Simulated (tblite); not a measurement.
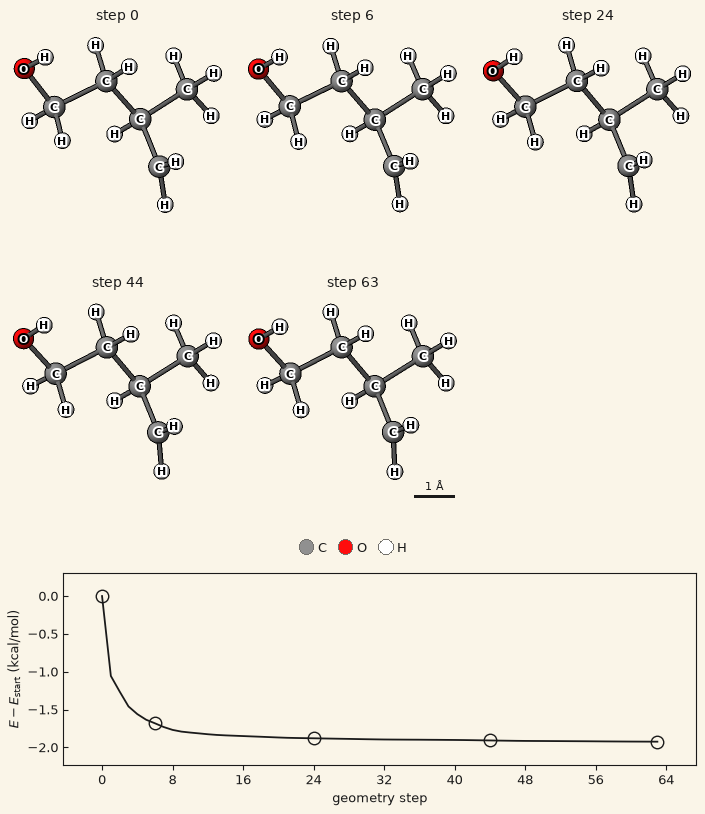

Frames of a relaxation of C$_{5}$H$_{11}$O (multiplicity 2), marked on the history of the run. A ball-and-stick model, seen at a tilt.

Level of theory: GFN2-xTB geometry optimisation, gas phase (tblite). 

What happens along the run?

Answer. After 63 geometry steps the energy has fallen by 1.92 kcal/mol. An H atom moves most after the best rigid fit: 0.18 Å. By element the largest moves are H 0.18 Å, O 0.10 Å, C 0.05 Å. Among the contacts that change: C–C 1.512 → 1.545 Å, C–C 1.496 → 1.475 Å, C–H 1.106 → 1.087 Å, C–H 1.078 → 1.094 Å. Bond angles that change, for instance: C–C–O 109.1° → 112.9°, O–C–H 107.8° → 110.9°, O–C–H 108.2° → 105.3°. From step 0 to 6: an H atom moves most (0.04 Å), energy −1.68 kcal/mol. From step 6 to 24: an H atom moves most (0.06 Å), energy −0.20 kcal/mol. From step 24 to 44: an H atom moves most (0.07 Å), energy −0.03 kcal/mol. From step 44 to 63: an H atom moves most (0.06 Å), energy −0.02 kcal/mol.

```
step  E − E(0), kcal/mol
   0                0.00
   1               -1.06
   2               -1.26
   3               -1.46
   4               -1.56
   5               -1.63
   6               -1.68
   7               -1.73
   8               -1.77
   9               -1.79
  10               -1.80
  13               -1.83
  16               -1.85
  18               -1.86
  21               -1.87
  24               -1.88
  27               -1.89
  30               -1.89
  32               -1.90
  35               -1.90
  38               -1.90
  41               -1.90
  43               -1.91
  46               -1.91
  49               -1.91
  52               -1.92
  55               -1.92
  57               -1.92
  60               -1.92
  63               -1.92
```

Time and hardware: the GFN2-xTB geometry optimisation behind this (17 atoms in its input) took 0.29 s of wall time on one thread of Arm Neoverse V1, with a peak memory of 0.18 GiB. The host was shared, so the time is rough.
